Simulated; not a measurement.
## Geometry relaxation, with input and output: Be3Rh (part 1 of 2)

- system: Be3Rh (8 atoms in the cell)
- method: DFT PBE, scalar-relativistic, plane waves, PAW, no spin polarisation

The structure was made by a generator, so it may or may not be a known phase. Figures and captions count atoms from 1; the log counts them from 0 in places.

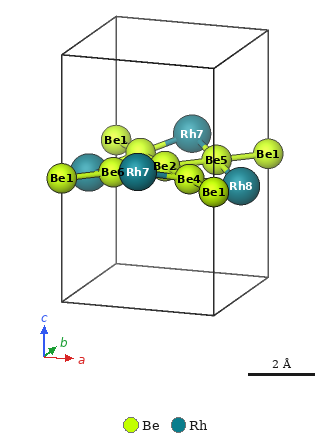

Figure 1. The input geometry (ball-and-stick view of the cell of the calculation, with the vacuum cut short, seen slightly off an axis; atoms are numbered from 1 in the order of the input). An atom can appear more than once, as a periodic image. Near neighbours in the periodic cell (some may lie outside the picture): Be has 4 Be at 1.75 Å; Be has 2 Be at 1.75 Å and 2 Rh at 1.80 Å; Rh has 4 Be at 1.80 Å.

## Input
```yaml
crystal:
  lattice:
    - [4.956812, 0.0, 0.0]
    - [0.0, 4.956812, 0.0]
    - [0.0, 0.0, 15.0]
  atoms:
    - { symbol: Be, position: [0.0, 0.0, 0.5] }
    - { symbol: Be, position: [0.5, 0.5, 0.5] }
    - { symbol: Be, position: [0.25, 0.75, 0.5] }
    - { symbol: Be, position: [0.75, 0.25, 0.5] }
    - { symbol: Be, position: [0.75, 0.75, 0.5] }
    - { symbol: Be, position: [0.25, 0.25, 0.5] }
    - { symbol: Rh, position: [0.5, 0.0, 0.52801655] }
    - { symbol: Rh, position: [0.0, 0.5, 0.47198345] }
  periodic: [true, true, false]
basis:
  ecutwfc: 420
kpoints:
  mp_grid: { grid: [4, 4, 1] }
hamiltonian:
  xc: pbe
scf:
  occupations: { method: gaussian, width: 0.1 }
  lower_state_search: "off"
output:
  forces: true
  stress: true
  eigenvalues: true
relax:
  adjacent_minimum: "off"
  f_tol: 0.04
  max_steps: 70
  cell: { stress_2d_tol: 0.16 }
```

Run on 1 thread of Intel Xeon @ 2.50GHz (Skylake/Cascade Lake), 189 GiB of memory available, shared host.

Command:
```bash
dft run input.yaml --threads 1 --pin off --max-ram 2560MiB --backend cpu --events-out ev --progress --plain --runs-dir out
```

## What the program printed
```
Warning: crystal.periodic: the lattice vector that does not repeat stood 0.000° off the slab's normal, 15.000 Å along it as the deck builds it. The run solves the slab on a vector along the normal, 25.481 Å long, with every atom where it was (on the deck's vector they left 14.16 Å outside them, and the widest stretch free of ions among them is 0.42 Å). A fractional position that the run reports is one of the run's cell, which starts as this one, and not of the deck's: it goes into a deck with that cell's vectors. The slab on that cell runs as it stands in a deck that lists each atom with its symbol and moment, types crystal.periodic and leaves out crystal.checkpoint, crystal.saddle_side, crystal.structure_sha256, crystal.space_group, crystal.setting, crystal.reduce_to_primitive, crystal.supercell, crystal.defects and each atom's wyckoff. Where those keys changed the vectors of the plane, lay the indices of each lattice_plane and lattice_line anew on these rows. Along the normal they count this vector already. An outside_sphere can name other atoms there (type this run's as sites). In the order of the run's atom list the slab is: crystal.lattice: [[4.956812, 0.0, 0.0], [0.0, 4.956812, 0.0], [0.0, 0.0, 25.480993]]; position: [0.0, 0.0, 0.29433703780696463]; position: [0.5, 0.5, 0.29433703780696463]; position: [0.25, 0.7500000000000001, 0.29433703780696463]; position: [0.7500000000000001, 0.25, 0.29433703780696463]; position: [0.7500000000000001, 0.7500000000000001, 0.29433703780696463]; position: [0.25, 0.25, 0.29433703780696463]; position: [0.5, 0.0, 0.310829654480106]; position: [0.0, 0.5, 0.2778444211338232];
crystal.periodic: the lattice vector that does not repeat stood 0.000° off the slab's normal, 15.000 Å along it as the deck builds it. The run solves the slab on a vector along the normal, 25.481 Å long, with every atom where it was (on the deck's vector they left 14.16 Å outside them, and the widest stretch free of ions among them is 0.42 Å). A fractional position that the run reports is one of the run's cell, which starts as this one, and not of the deck's: it goes into a deck with that cell's vectors. The slab on that cell runs as it stands in a deck that lists each atom with its symbol and moment, types crystal.periodic and leaves out crystal.checkpoint, crystal.saddle_side, crystal.structure_sha256, crystal.space_group, crystal.setting, crystal.reduce_to_primitive, crystal.supercell, crystal.defects and each atom's wyckoff. Where those keys changed the vectors of the plane, lay the indices of each lattice_plane and lattice_line anew on these rows. Along the normal they count this vector already. An outside_sphere can name other atoms there (type this run's as sites). In the order of the run's atom list the slab is: crystal.lattice: [[4.956812, 0.0, 0.0], [0.0, 4.956812, 0.0], [0.0, 0.0, 25.480993]]; position: [0.0, 0.0, 0.29433703780696463]; position: [0.5, 0.5, 0.29433703780696463]; position: [0.25, 0.7500000000000001, 0.29433703780696463]; position: [0.7500000000000001, 0.25, 0.29433703780696463]; position: [0.7500000000000001, 0.7500000000000001, 0.29433703780696463]; position: [0.25, 0.25, 0.29433703780696463]; position: [0.5, 0.0, 0.310829654480106]; position: [0.0, 0.5, 0.2778444211338232];
Engine: dft, x86_64-unknown-linux-gnu
Pseudopotentials: kind: paw
Pseudopotential: Be, paw, valence charge 2, recommended cutoff 420 eV (normal), Be.paw
Pseudopotential: Rh, paw, valence charge 17, recommended cutoff 420 eV (normal), Rh.paw
Functional definition: PBE
  parameter kappa = 0.804
  parameter beta = 0.06672455060314922
  exchange = pbe_x(kappa = kappa, mu = beta*pi^2/3)
  correlation = pbe_c(beta = beta)
Crystal: 8 atoms, lattice volume = 626.068 Å³
Basis set: ecut = 420 eV, 12273 PW (Γ), exchange–correlation on 72×72×360 points (8 copies of the dense FFT grid, shifted against one another)
Bands: 31, of which v1, the nominal top of the filled ones, is band 23 counted from 1 (22 counted from 0)
Symmetry: 16 space group operations
Space group: P4/nmm (ITA 129), of the structure as read, at distance tolerance 8.6e-5 Å
k-points: 6 of 16
Non-local potential: Be, projectors of the file, l = 0: 2, l = 1: 2, l = 2: 1
Non-local potential: Rh, projectors of the file, l = 0: 3, l = 1: 2, l = 2: 2, l = 3: 1
PAW form: soft (Blöchl's): semilocal exchange-correlation on the pseudo side does not see the compensation charge
PAW one-centre angular grid: Be, 110 points (default); XC on 64 Gauss nodes
PAW one-centre angular grid: Rh, 590 points (default); XC on 64 Gauss nodes
Initial density: superposition of atomic densities (neutral atoms: chi_scale 0, normalization atom), corrected by the library's trained network
Initial wavefunctions: pseudopotential atomic-orbital guess
Functional: x = pbe(κ = 0.804, μ = 0.2195149727645171), c = pbe(β = 0.06672455060314922)
SCF iter   1: F=—  HF=-13347.578025 eV  |F-HF|=—  |Δ(HF+E_count)|=         —  Δρ=5.77e-3  dr2=1.13e-1  ethr=1.77e-3  ⟨swp⟩=19.7  Hψ=1919  notcnv=0  defer=3
preconditioner: auto → LDOS  [insulator: Δε(μ)=0.363 eV  Ē_g=7.339 eV  σ=0.100 eV  W_gap=0.53  n_scr=50 (ndim 8)  ℏωp=8.1 eV  f_vac=0.814  D(μ)=5.23/eV (n_scr^D=8)  ε∞_Penn≈2.2  β→1.0]
SCF iter   2: F=—  HF=-13347.597729 eV  |F-HF|=—  |Δ(HF+E_count)|=   1.97e-2  Δρ=2.72e-3  dr2=3.48e-2  ethr=2.45e-4  ⟨swp⟩=3.3  Hψ=493  notcnv=0  defer=17
SCF iter   3: F=—  HF=-13347.598934 eV  |F-HF|=—  |Δ(HF+E_count)|=   1.21e-3  Δρ=1.29e-3  dr2=1.35e-2  ethr=7.57e-5  ⟨swp⟩=2.8  Hψ=368  notcnv=0  defer=17
SCF iter   4: F=—  HF=-13347.597303 eV  |F-HF|=—  |Δ(HF+E_count)|=   1.63e-3  Δρ=6.04e-4  dr2=2.43e-3  ethr=2.92e-5  ⟨swp⟩=3.2  Hψ=313  notcnv=0  defer=17
SCF iter   5: F=—  HF=-13347.597386 eV  |F-HF|=—  |Δ(HF+E_count)|=   8.31e-5  Δρ=1.10e-4  dr2=1.18e-4  ethr=5.28e-6  ⟨swp⟩=3.3  Hψ=385  notcnv=0  defer=17
SCF iter   6: F=—  HF=-13347.597455 eV  |F-HF|=—  |Δ(HF+E_count)|=   6.92e-5  Δρ=5.62e-5  dr2=2.96e-5  ethr=2.56e-7  ⟨swp⟩=3.7  Hψ=387  notcnv=0  defer=17
SCF iter   7: F=—  HF=-13347.597619 eV  |F-HF|=—  |Δ(HF+E_count)|=   1.63e-4  Δρ=3.04e-5  dr2=6.77e-6  ethr=6.43e-8  ⟨swp⟩=3.2  Hψ=326  notcnv=0  defer=17
SCF iter   8: F=—  HF=-13347.597619 eV  |F-HF|=—  |Δ(HF+E_count)|=   3.72e-7  Δρ=9.51e-6  dr2=4.85e-7  ethr=1.47e-8  ⟨swp⟩=3.5  Hψ=375  notcnv=0  defer=17
SCF iter   9: F=-13347.597620 eV  HF=-13347.597620 eV  |F-HF|=1.59e-7  |Δ(HF+E_count)|=   1.09e-6  Δρ=2.75e-6  dr2=4.49e-8  ethr=2.17e-10  ⟨swp⟩=22.3  Hψ=1463  notcnv=0
SCF 1 converged in 9 iterations: F = -13347.597620 eV  dr2 = 4.49e-8
  greatest PAW one-centre occupation: 1.000 electrons in one spin orbital (limit 2), on the Rh atom at site 7 (counted from 0), in its partial waves of l = 0
relax step   1: F+E_penalty+E_count = -13347.59762013 eV  Δ(F+E_penalty+E_count) = +0.000e0 eV  max|allowed force component| = 4.433e0 eV/Å  Δτ_max = 0.0000 Å  P = +34.772 N/m  Ω = 626.068 Å³  fix = [c, alpha, beta]  reactions: c +0.000 N/m  (9 SCF iters, dr2 threshold 1.00e-7 eV, accepted)
Crystal: 8 atoms, lattice volume = 688.748 Å³
Basis set: ecut = 420 eV, 13509 PW (Γ), exchange–correlation on 72×72×360 points (8 copies of the dense FFT grid, shifted against one another)
Initial density: handed on by an earlier stage of this run
Initial wavefunctions: those handed on with the density
iter 1 solved again at ethr=2.00e-3 eV; its pass at ethr=3.10e-3 eV (dr2=9.18e-1 eV) is discarded
SCF iter   1: F=—  HF=-13352.242959 eV  |F-HF|=—  |Δ(HF+E_count)|=         —  Δρ=8.55e-3  dr2=9.26e-1  ethr=2.00e-3  ⟨swp⟩=2.0  Hψ=1252  notcnv=0
preconditioner: auto → LDOS  [metal: Δε(μ)=0.102 eV  Ē_g=6.570 eV  σ=0.100 eV  W_gap=0.49  n_scr=70 (ndim 8)  ℏωp=7.7 eV  f_vac=0.806  D(μ)=4.18/eV (n_scr^D=8)  β→1.0]
SCF iter   2: F=—  HF=-13352.020476 eV  |F-HF|=—  |Δ(HF+E_count)|=   2.22e-1  Δρ=6.49e-3  dr2=3.11e-1  ethr=2.00e-3  ⟨swp⟩=3.5  Hψ=396  notcnv=0
SCF iter   3: F=—  HF=-13352.018273 eV  |F-HF|=—  |Δ(HF+E_count)|=   2.20e-3  Δρ=2.80e-3  dr2=7.47e-2  ethr=6.76e-4  ⟨swp⟩=2.7  Hψ=395  notcnv=0  defer=17
SCF iter   4: F=—  HF=-13352.008473 eV  |F-HF|=—  |Δ(HF+E_count)|=   9.80e-3  Δρ=7.84e-4  dr2=7.87e-3  ethr=1.62e-4  ⟨swp⟩=2.8  Hψ=306  notcnv=0  defer=17
SCF iter   5: F=—  HF=-13352.008671 eV  |F-HF|=—  |Δ(HF+E_count)|=   1.98e-4  Δρ=2.54e-4  dr2=6.32e-4  ethr=1.71e-5  ⟨swp⟩=3.0  Hψ=338  notcnv=0  defer=17
SCF iter   6: F=—  HF=-13352.009070 eV  |F-HF|=—  |Δ(HF+E_count)|=   3.99e-4  Δρ=6.72e-5  dr2=3.78e-5  ethr=1.37e-6  ⟨swp⟩=3.3  Hψ=378  notcnv=0  defer=17
SCF iter   7: F=—  HF=-13352.009098 eV  |F-HF|=—  |Δ(HF+E_count)|=   2.76e-5  Δρ=3.59e-5  dr2=8.86e-6  ethr=8.21e-8  ⟨swp⟩=3.0  Hψ=382  notcnv=0  defer=17
SCF iter   8: F=-13352.009102 eV  HF=-13352.009101 eV  |F-HF|=4.37e-7  |Δ(HF+E_count)|=   3.42e-6  Δρ=7.10e-6  dr2=4.36e-7  ethr=1.74e-9  ⟨swp⟩=16.5  Hψ=1400  notcnv=0
the search or the solves at the SCF's close seem to have found levels that the self-consistency loop had missed (the run counts 1). By its estimate they hold under 1e-12 electrons; where the run keeps them, the occupations were computed again with them
SCF 2 converged in 8 iterations: F = -13352.009102 eV  dr2 = 4.36e-7
relax step   2: F+E_penalty+E_count = -13352.00910177 eV  Δ(F+E_penalty+E_count) = -4.411e0 eV  max|allowed force component| = 2.885e0 eV/Å  Δτ_max = 0.0494 Å  P = +19.199 N/m  Ω = 688.748 Å³  energy of the carried Pulay correction = -4.179e-3 eV  fix = [c, alpha, beta]  reactions: c +0.000 N/m  (8 SCF iters, dr2 threshold 8.00e-7 eV, accepted)
Crystal: 8 atoms, lattice volume = 754.465 Å³
Basis set: ecut = 420 eV, 14689 PW (Γ), exchange–correlation on 72×72×360 points (8 copies of the dense FFT grid, shifted against one another)
iter 1 solved again at ethr=2.86e-3 eV; its pass at ethr=3.10e-3 eV (dr2=1.32e0 eV) is discarded
SCF iter   1: F=—  HF=-13354.890520 eV  |F-HF|=—  |Δ(HF+E_count)|=         —  Δρ=1.19e-2  dr2=1.31e0  ethr=2.86e-3  ⟨swp⟩=1.0  Hψ=1315  notcnv=0
preconditioner: auto → LDOS  [insulator: Δε(μ)=0.163 eV  Ē_g=5.872 eV  σ=0.100 eV  W_gap=0.68  n_scr=76 (ndim 8)  ℏωp=7.4 eV  f_vac=0.802  D(μ)=2.77/eV (n_scr^D=6)  ε∞_Penn≈2.6  β→1.0]
SCF iter   2: F=—  HF=-13354.897201 eV  |F-HF|=—  |Δ(HF+E_count)|=   6.68e-3  Δρ=1.46e-2  dr2=2.12e0  ethr=2.85e-3  ⟨swp⟩=3.3  Hψ=389  notcnv=0
SCF iter   3: F=—  HF=-13354.614470 eV  |F-HF|=—  |Δ(HF+E_count)|=   2.83e-1  Δρ=1.74e-3  dr2=1.15e-2  ethr=2.85e-3  ⟨swp⟩=3.0  Hψ=380  notcnv=0  defer=15
SCF iter   4: F=—  HF=-13354.619357 eV  |F-HF|=—  |Δ(HF+E_count)|=   4.89e-3  Δρ=3.86e-4  dr2=1.26e-3  ethr=2.49e-5  ⟨swp⟩=3.2  Hψ=378  notcnv=0  defer=15
SCF iter   5: F=—  HF=-13354.620695 eV  |F-HF|=—  |Δ(HF+E_count)|=   1.34e-3  Δρ=1.26e-4  dr2=2.87e-4  ethr=2.74e-6  ⟨swp⟩=3.0  Hψ=332  notcnv=0  defer=15
SCF iter   6: F=—  HF=-13354.621498 eV  |F-HF|=—  |Δ(HF+E_count)|=   8.03e-4  Δρ=8.03e-5  dr2=6.69e-5  ethr=6.24e-7  ⟨swp⟩=2.8  Hψ=315  notcnv=0  defer=15
SCF iter   7: F=—  HF=-13354.621490 eV  |F-HF|=—  |Δ(HF+E_count)|=   7.89e-6  Δρ=1.90e-5  dr2=3.17e-6  ethr=1.45e-7  ⟨swp⟩=3.3  Hψ=352  notcnv=0  defer=15
SCF iter   8: F=-13354.621510 eV  HF=-13354.621510 eV  |F-HF|=6.64e-7  |Δ(HF+E_count)|=   1.95e-5  Δρ=6.53e-6  dr2=3.79e-7  ethr=1.74e-9  ⟨swp⟩=17.8  Hψ=1229  notcnv=0
SCF 3 converged in 8 iterations: F = -13354.621510 eV  dr2 = 3.79e-7
relax step   3: F+E_penalty+E_count = -13354.62151022 eV  Δ(F+E_penalty+E_count) = -2.612e0 eV  max|allowed force component| = 1.037e0 eV/Å  Δτ_max = 0.1406 Å  P = +7.351 N/m  Ω = 754.465 Å³  energy of the carried Pulay correction = -8.155e-3 eV  fix = [c, alpha, beta]  reactions: c +0.000 N/m  (8 SCF iters, dr2 threshold 8.00e-7 eV, accepted)
Crystal: 8 atoms, lattice volume = 824.757 Å³
Basis set: ecut = 420 eV, 16225 PW (Γ), exchange–correlation on 72×72×360 points (8 copies of the dense FFT grid, shifted against one another)
iter 1 solved again at ethr=1.75e-3 eV; its pass at ethr=3.10e-3 eV (dr2=8.03e-1 eV) is discarded
SCF iter   1: F=—  HF=-13355.454933 eV  |F-HF|=—  |Δ(HF+E_count)|=         —  Δρ=7.10e-3  dr2=8.13e-1  ethr=1.75e-3  ⟨swp⟩=1.3  Hψ=1197  notcnv=0
preconditioner: auto → LDOS  [insulator: Δε(μ)=0.161 eV  Ē_g=5.412 eV  σ=0.100 eV  W_gap=0.69  n_scr=76 (ndim 8)  ℏωp=7.1 eV  f_vac=0.803  D(μ)=2.49/eV (n_scr^D=4)  ε∞_Penn≈2.7  β→1.0]
SCF iter   2: F=—  HF=-13355.428312 eV  |F-HF|=—  |Δ(HF+E_count)|=   2.66e-2  Δρ=1.01e-2  dr2=1.25e0  ethr=1.75e-3  ⟨swp⟩=3.5  Hψ=450  notcnv=0
SCF iter   3: F=—  HF=-13355.276796 eV  |F-HF|=—  |Δ(HF+E_count)|=   1.52e-1  Δρ=1.28e-3  dr2=1.49e-2  ethr=1.75e-3  ⟨swp⟩=2.0  Hψ=339  notcnv=0  defer=12
SCF iter   4: F=—  HF=-13355.278259 eV  |F-HF|=—  |Δ(HF+E_count)|=   1.46e-3  Δρ=5.40e-4  dr2=3.94e-3  ethr=3.24e-5  ⟨swp⟩=3.3  Hψ=374  notcnv=0  defer=13
SCF iter   5: F=—  HF=-13355.278298 eV  |F-HF|=—  |Δ(HF+E_count)|=   3.95e-5  Δρ=1.66e-4  dr2=3.08e-4  ethr=8.57e-6  ⟨swp⟩=2.8  Hψ=310  notcnv=0  defer=13
SCF iter   6: F=—  HF=-13355.279556 eV  |F-HF|=—  |Δ(HF+E_count)|=   1.26e-3  Δρ=4.34e-5  dr2=2.22e-5  ethr=6.69e-7  ⟨swp⟩=2.5  Hψ=302  notcnv=0  defer=13
SCF iter   7: F=—  HF=-13355.279569 eV  |F-HF|=—  |Δ(HF+E_count)|=   1.27e-5  Δρ=1.35e-5  dr2=1.37e-6  ethr=4.82e-8  ⟨swp⟩=3.3  Hψ=391  notcnv=0  defer=13
SCF iter   8: F=-13355.279576 eV  HF=-13355.279575 eV  |F-HF|=3.24e-7  |Δ(HF+E_count)|=   6.73e-6  Δρ=4.31e-6  dr2=1.34e-7  ethr=1.74e-9  ⟨swp⟩=17.5  Hψ=1124  notcnv=0
the search or the solves at the SCF's close seem to have found levels that the self-consistency loop had missed (the run counts 1). By its estimate they hold under 1e-12 electrons; where the run keeps them, the occupations were computed again with them
SCF 4 converged in 8 iterations: F = -13355.279576 eV  dr2 = 1.34e-7
relax step   4: F+E_penalty+E_count = -13355.27957581 eV  Δ(F+E_penalty+E_count) = -6.581e-1 eV  max|allowed force component| = 2.115e-1 eV/Å  Δτ_max = 0.0333 Å  P = +1.150 N/m  Ω = 824.757 Å³  energy of the carried Pulay correction = -1.201e-2 eV  fix = [c, alpha, beta]  reactions: c +0.000 N/m  (8 SCF iters, dr2 threshold 8.00e-7 eV, accepted)
Crystal: 8 atoms, lattice volume = 839.532 Å³
Basis set: ecut = 420 eV, 16513 PW (Γ), exchange–correlation on 72×72×360 points (8 copies of the dense FFT grid, shifted against one another)
iter 1 solved again at ethr=9.10e-5 eV; its pass at ethr=3.10e-3 eV (dr2=4.19e-2 eV) is discarded
SCF iter   1: F=—  HF=-13355.307444 eV  |F-HF|=—  |Δ(HF+E_count)|=         —  Δρ=1.76e-3  dr2=4.29e-2  ethr=9.10e-5  ⟨swp⟩=2.3  Hψ=1090  notcnv=0
preconditioner: auto → LDOS  [insulator: Δε(μ)=0.100 eV  Ē_g=5.308 eV  σ=0.100 eV  W_gap=0.51  n_scr=76 (ndim 8)  ℏωp=7.0 eV  f_vac=0.799  D(μ)=2.95/eV (n_scr^D=6)  ε∞_Penn≈2.7  β→1.0]
SCF iter   2: F=—  HF=-13355.309023 eV  |F-HF|=—  |Δ(HF+E_count)|=   1.58e-3  Δρ=2.88e-3  dr2=1.00e-1  ethr=9.10e-5  ⟨swp⟩=2.5  Hψ=347  notcnv=0  recentre
SCF iter   3: F=—  HF=-13355.300384 eV  |F-HF|=—  |Δ(HF+E_count)|=   8.64e-3  Δρ=6.48e-4  dr2=5.94e-3  ethr=9.10e-5  ⟨swp⟩=2.3  Hψ=326  notcnv=0
SCF iter   4: F=—  HF=-13355.299528 eV  |F-HF|=—  |Δ(HF+E_count)|=   8.56e-4  Δρ=8.04e-5  dr2=5.50e-5  ethr=1.29e-5  ⟨swp⟩=2.5  Hψ=352  notcnv=0  defer=2
SCF iter   5: F=—  HF=-13355.300721 eV  |F-HF|=—  |Δ(HF+E_count)|=   1.19e-3  Δρ=3.94e-5  dr2=1.23e-5  ethr=1.20e-7  ⟨swp⟩=3.0  Hψ=402  notcnv=0  defer=2
SCF iter   6: F=—  HF=-13355.300724 eV  |F-HF|=—  |Δ(HF+E_count)|=   3.01e-6  Δρ=6.91e-6  dr2=8.02e-7  ethr=1.74e-9  ⟨swp⟩=14.0  Hψ=1241  notcnv=0
SCF iter   7: F=-13355.300725 eV  HF=-13355.300724 eV  |F-HF|=8.04e-7  |Δ(HF+E_count)|=   8.44e-7  Δρ=5.32e-6  dr2=1.82e-7  ethr=1.74e-9  ⟨swp⟩=7.7  Hψ=802  notcnv=0
SCF 5 converged in 7 iterations: F = -13355.300725 eV  dr2 = 1.82e-7
relax step   5: F+E_penalty+E_count = -13355.30072525 eV  Δ(F+E_penalty+E_count) = -2.115e-2 eV  max|allowed force component| = 4.110e-3 eV/Å  Δτ_max = 0.0137 Å  P = -0.083 N/m  Ω = 839.532 Å³  energy of the carried Pulay correction = -1.278e-2 eV  fix = [c, alpha, beta]  reactions: c -0.000 N/m  (7 SCF iters, dr2 threshold 8.00e-7 eV, accepted)
Basis set: ecut = 420 eV, 16513 PW (Γ), exchange–correlation on 80×80×360 points (8 copies of the dense FFT grid, shifted against one another)
Initial wavefunctions: pseudopotential atomic-orbital guess (no wavefunctions were taken with the density)
iter 1 solved again at ethr=3.18e-6 eV; its pass at ethr=3.10e-3 eV (dr2=1.46e-3 eV) is discarded
SCF iter   1: F=—  HF=-13355.344715 eV  |F-HF|=—  |Δ(HF+E_count)|=         —  Δρ=9.30e-4  dr2=8.65e-4  ethr=3.18e-6  ⟨swp⟩=4.2  Hψ=2391  notcnv=0
preconditioner: auto → LDOS  [metal: Δε(μ)=0.091 eV  Ē_g=5.284 eV  σ=0.100 eV  W_gap=0.48  n_scr=76 (ndim 8)  ℏωp=7.0 eV  f_vac=0.798  D(μ)=3.10/eV (n_scr^D=6)  β→1.0]
SCF iter   2: F=—  HF=-13355.386051 eV  |F-HF|=—  |Δ(HF+E_count)|=   4.13e-2  Δρ=3.87e-4  dr2=1.31e-3  ethr=1.88e-6  ⟨swp⟩=2.8  Hψ=407  notcnv=0
SCF iter   3: F=—  HF=-13355.385378 eV  |F-HF|=—  |Δ(HF+E_count)|=   6.73e-4  Δρ=1.69e-4  dr2=2.56e-4  ethr=1.88e-6  ⟨swp⟩=3.2  Hψ=415  notcnv=0
SCF iter   4: F=—  HF=-13355.385837 eV  |F-HF|=—  |Δ(HF+E_count)|=   4.59e-4  Δρ=3.84e-5  dr2=8.84e-6  ethr=5.57e-7  ⟨swp⟩=2.5  Hψ=272  notcnv=0
SCF iter   5: F=—  HF=-13355.386054 eV  |F-HF|=—  |Δ(HF+E_count)|=   2.17e-4  Δρ=6.03e-6  dr2=5.32e-7  ethr=1.92e-8  ⟨swp⟩=3.3  Hψ=390  notcnv=0
SCF iter   6: F=—  HF=-13355.385941 eV  |F-HF|=—  |Δ(HF+E_count)|=   1.13e-4  Δρ=1.89e-6  dr2=5.85e-8  ethr=1.16e-9  ⟨swp⟩=2.7  Hψ=331  notcnv=0
SCF iter   7: F=—  HF=-13355.385941 eV  |F-HF|=—  |Δ(HF+E_count)|=   1.58e-7  Δρ=5.10e-7  dr2=4.15e-9  ethr=1.27e-10  ⟨swp⟩=2.5  Hψ=312  notcnv=0
SCF iter   8: F=-13355.385941 eV  HF=-13355.385941 eV  |F-HF|=1.40e-8  |Δ(HF+E_count)|=   3.16e-8  Δρ=1.27e-7  dr2=9.45e-11  ethr=1.52e-12  ⟨swp⟩=16.0  Hψ=1142  notcnv=0
SCF 6 converged in 8 iterations: F = -13355.385941 eV  dr2 = 9.45e-11
```

The PBE cell relaxation behind this (8 atoms in its input) took 4.6 min on one thread of Intel Xeon at 2.5 GHz (Skylake/Cascade Lake). The machine was shared, and the program was a development build.
